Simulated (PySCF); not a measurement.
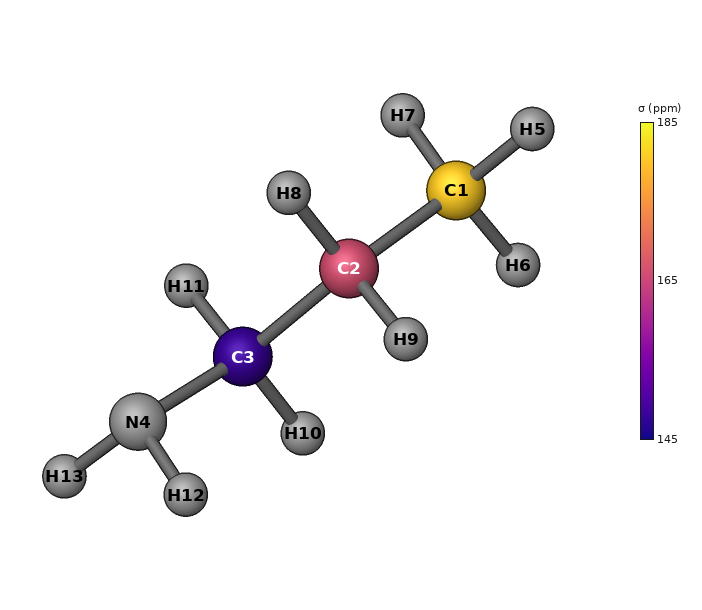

Atoms are coloured by their isotropic NMR shieldings (C only, the others grey). Computed geometry: PBE0-D3(BJ)/def2-SVP optimisation. No frequency run is at hand to confirm it as a minimum. Method: GIAO PBE0/def2-SVP NMR shielding, non-relativistic, gas phase (PySCF 2.14.0).

List the isotropic NMR shieldings of the C atoms.

```
atom  σ (ppm)
  C1    180.8
  C2    166.4
  C3    148.3
```

Timing: the PBE0/def2-SVP NMR shielding run behind this (13 atoms in its input) took 5.2 s (wall time) on one thread of Arm Neoverse V2, with a peak memory of 0.51 GiB. The host was shared with other jobs, which can slow a run.
